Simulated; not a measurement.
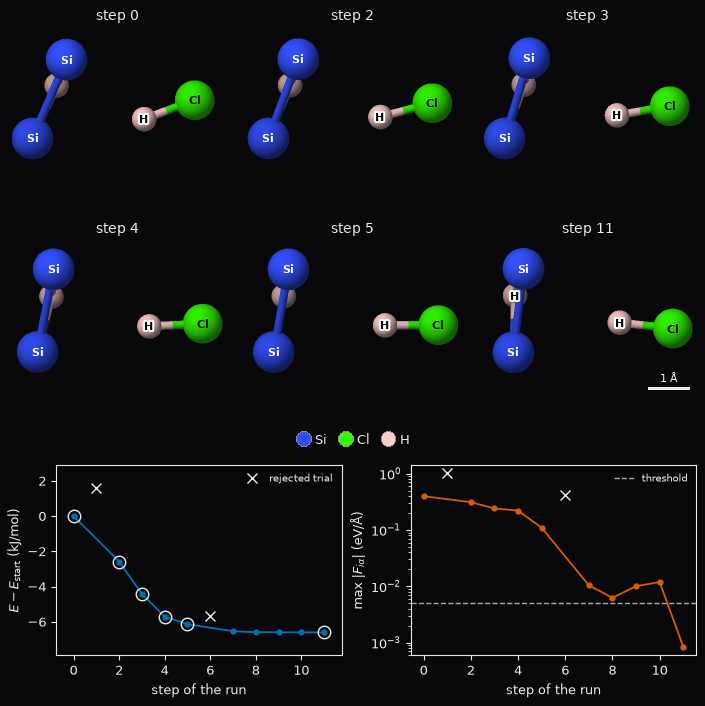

Frames of a relaxation of Si2H2Cl (multiplicity 2), marked on the history of the run. The picture is a ball-and-stick view, seen face on.

Computed with UKS PBE0-D4/def2-TZVP. Set-up: force threshold 0.005 eV/Å; at most 200 steps.

Describe the path.

The atom that moves furthest after the best rigid fit is the Cl atom (0.43 Å). By element the largest moves are Cl 0.43 Å, Si 0.33 Å, H 0.29 Å. Near-neighbour distances that change, for instance: Si–Si 2.186 → 2.138 Å, H–Si 1.712 → 1.677 Å, Cl–H 1.336 → 1.306 Å. The energy falls by 6.59 kJ/mol in 9 accepted moves (11 points after the start). The largest force component goes from 0.4 to 0.00084 eV/Å. The line search rejected the trial steps at points 1, 6 of the run, counted from 0. From step 0 to 2: the Cl atom moves most (0.10 Å), energy −2.58 kJ/mol. From step 2 to 3: a Si atom moves most (0.10 Å), energy −1.83 kJ/mol. From step 3 to 4: a Si atom moves most (0.15 Å), energy −1.29 kJ/mol. From step 4 to 5: an H atom moves most (0.07 Å), energy −0.42 kJ/mol. From step 5 to 11: a Si atom moves most (0.11 Å), energy −0.46 kJ/mol.

Limits of the set-up: the start holds two separate molecules, 2.4 Å apart at their closest, whose relative position is a soft coordinate.

Run time: the PBE0-D4/def2-TZVP run behind this (5 atoms in its input) took 90 s (wall time) on 2 threads of Arm Neoverse V2. The command was `dft run in.yaml --threads 2 --pin off --events-out ev --progress --plain --max-ram 4352MiB`. The host was shared with other jobs. The program was a development build.
